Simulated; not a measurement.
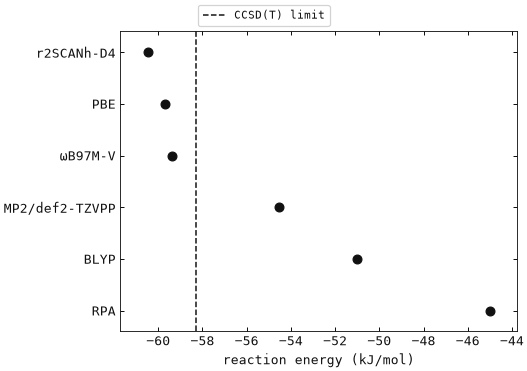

Electronic reaction energy of CH₃ClOZn (C[O][Zn][Cl]) + CH₄S (CS) → CH₃ClSZn (C[S][Zn][Cl]) + CH₄O (CO) (SMILES in brackets) at several levels (functionals in def2-TZVPP unless a basis is named), isolated molecules at PBE0-D4 triple-zeta geometries, minima by their frequencies, no zero-point or thermal terms. The line is frozen-core CCSD(T) at the basis limit (MP2 extrapolated from triple and quadruple zeta, plus CCSD(T) less MP2 in a smaller set). Choice of cores on heavy atoms: Zn/Cu 3s3p. RPA holds a correlation term that converges slowly with the basis, so part of the distance to the limit is basis error. No dispersion term is added to PBE and BLYP. The distance of MP2/def2-TZVPP to the limit includes basis error. The limit lies 6.0 kJ/mol from CCSD(T)/def2-TZVPP, so the line itself is uncertain by a part of that.

Which level comes closest to the line (CCSD(T) limit), and which misses most?

Closest ωB97M-V (−59.4 kJ/mol), against −58.3 kJ/mol; farthest RPA (−45.0 kJ/mol).

Give the values.

| level | kJ/mol | less CCSD(T) limit |
| --- | --- | --- |
| r2SCANh-D4 | −60.5 | −2.2 |
| PBE | −59.7 | −1.4 |
| ωB97M-V | −59.4 | −1.1 |
| MP2/def2-TZVPP | −54.5 | 3.7 |
| BLYP | −51.0 | 7.3 |
| RPA | −45.0 | 13.3 |
| CCSD(T) limit | −58.3 | 0.0 |

Note: no scalar relativity up to krypton; one conformer of each flexible molecule.
